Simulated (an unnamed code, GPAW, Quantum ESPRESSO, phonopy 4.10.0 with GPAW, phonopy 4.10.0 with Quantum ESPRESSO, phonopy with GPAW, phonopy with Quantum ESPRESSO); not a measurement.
## Rb3HSe (Pm-3m): modes at Γ in several programs

Is this structure of Rb3HSe (Pm-3m) stable at the zone centre, and do the programs agree?

Method: DFT PBE, scalar-relativistic, plane waves, JTH PAW pseudopotentials (first level), in Quantum ESPRESSO 7.5.

The structure was built from a prototype and need not be the compound's stable phase.

## Step 1: Starting point

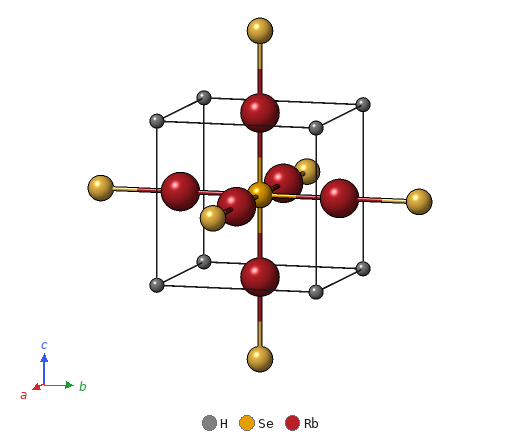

The cell as given, slightly off an axis (hydrogen grey, selenium orange, rubidium red). Some periodic images of atoms are drawn too.

As a file:

```cif
data_structure
_symmetry_space_group_name_H-M 'P 1'
_symmetry_Int_Tables_number 1
_cell_length_a 6.6500
_cell_length_b 6.6500
_cell_length_c 6.6500
_cell_angle_alpha 90.000
_cell_angle_beta 90.000
_cell_angle_gamma 90.000
_cell_volume 294.08
loop_
_atom_site_label
_atom_site_type_symbol
_atom_site_fract_x
_atom_site_fract_y
_atom_site_fract_z
_atom_site_occupancy
H1 H 0.00000 0.00000 0.00000 1
Se2 Se 0.50000 0.50000 0.50000 1
Rb3 Rb 0.50000 0.50000 0.00000 1
Rb4 Rb 0.50000 0.00000 0.50000 1
Rb5 Rb 0.00000 0.50000 0.50000 1
```

## Step 2: A first look

A cheap run with smearing and empty bands tells whether the crystal has a gap, which sets the smearing width and the k meshes later on.

This step: DFT PBE, scalar-relativistic, plane waves, PAW; PAW set soft_1 (unnamed code).

Contents of input.yaml:

```yaml
crystal:
  lattice:
    - [6.65, 0.0, 0.0]
    - [0.0, 6.65, 0.0]
    - [0.0, 0.0, 6.65]
  atoms:
    - { symbol: H, position: [0.0, 0.0, 0.0] }
    - { symbol: Se, position: [0.5, 0.5, 0.5] }
    - { symbol: Rb, position: [0.5, 0.5, 0.0] }
    - { symbol: Rb, position: [0.5, 0.0, 0.5] }
    - { symbol: Rb, position: [0.0, 0.5, 0.5] }
kpoints:
  mp_grid: { grid: [4, 4, 4] }
hamiltonian:
  xc: pbe
  pseudopotentials: { kind: paw, paw: { folder: soft_1 } }
scf:
  occupations: { method: gaussian, width: 0.1 }
output:
  forces: true
  stress: true
  eigenvalues: true
```

Started as:

```sh
$ dft run input.yaml --threads 4 --pin off --max-ram 9216MiB --backend cpu --events-out ev --progress --plain --runs-dir out
```

Then come: relaxing the cell, Quantum ESPRESSO PBE; displaced cells, Quantum ESPRESSO PBE (own cell); from forces to phonons, Quantum ESPRESSO PBE (own cell); the level's own cell, GPAW PBE; displaced cells, GPAW PBE (own cell); from forces to phonons, GPAW PBE (own cell); the two compared: Quantum ESPRESSO PBE JTH PAW 40 (own cell) and GPAW PBE 650 (own cell); forces on displaced atoms, GPAW PBE szp(dzp); from forces to phonons, GPAW PBE szp(dzp); the two compared: Quantum ESPRESSO PBE JTH PAW 40 (own cell) and GPAW PBE szp(dzp); the ladder. Settings of the main run: X PBE, P JTH PAW, cutoff 40 Ry, smearing width 0.002 Ry, 4×4×4 k-mesh, own relaxed cell on, 1×1×1 supercell, displacement 0.02 Å, n displaced cells 3.

Before running: what should come out for the highest and lowest optical mode, Quantum ESPRESSO PBE JTH PAW 40 (own cell); and highest and lowest optical mode, GPAW PBE 650 (own cell)?

With Quantum ESPRESSO PBE the optical modes of Rb3HSe at the zone centre run from 221i to 134 cm⁻¹, so the structure is a saddle point at this level. Without the LO-TO term the highest polar mode is the transverse one. In the first level's cell, GPAW PBE szp(dzp) misses Quantum ESPRESSO PBE JTH PAW 40 by 36 % of its largest frequency in size (root mean square). Each in its own relaxed cell, GPAW PBE 650 misses Quantum ESPRESSO PBE JTH PAW 40 by 2.3 % of its largest frequency in size (root mean square).

* highest and lowest optical mode, Quantum ESPRESSO PBE JTH PAW 40 (own cell): 134 and -221 cm⁻¹
* highest and lowest optical mode, GPAW PBE 650 (own cell): 134 and -222 cm⁻¹
* highest and lowest optical mode, GPAW PBE szp(dzp): 172 and -192 cm⁻¹
* highest optical zone-centre mode (no LO-TO term) (first level): 133.8 cm⁻¹

GPAW PBE 650 (own cell) and GPAW PBE szp(dzp) stand 34 % apart by the same measure. Imaginary modes count as negative numbers here; near zero a small change of the force constants moves a frequency far, so these shares overstate differences in soft modes and another measure could rank the levels otherwise. The forces of GPAW PBE szp(dzp) don't sum to zero, a ripple of the grid, which takes part in the differences above. Every level has imaginary modes at the zone centre, so this structure is a saddle point. No LO-TO term was added to the displaced-cell results, so polar modes near Γ lack their splitting. These are harmonic frequencies at zero temperature: anharmonic shifts and linewidths and thermal expansion are left out. The structure is a hypothetical one, built on a prototype.

Wall times in the study that this comes from, which may hold more runs than are used here (PBE, Rb3HSe, 5 atoms, k-mesh 4×4×4), on shared hosts:

| program | run | cutoff | basis | supercell | hardware | wall time |
| --- | --- | --- | --- | --- | --- | --- |
| unnamed code | SCF | 420 eV | – | – | 4 threads of Arm Neoverse V2 | 1.2 s |

[Host names and launcher messages were left out of these logs when they were recorded.]

[Logs are printed without paths, hosts, clocks, repeated set-up lines and the standing remarks that a program may print on its own settings, such as how far it seeks lower states.]

[Hosts, paths, dates, database ids (printed as entryN), source tags and the programs' standing remarks are cut or masked in the printed files.]
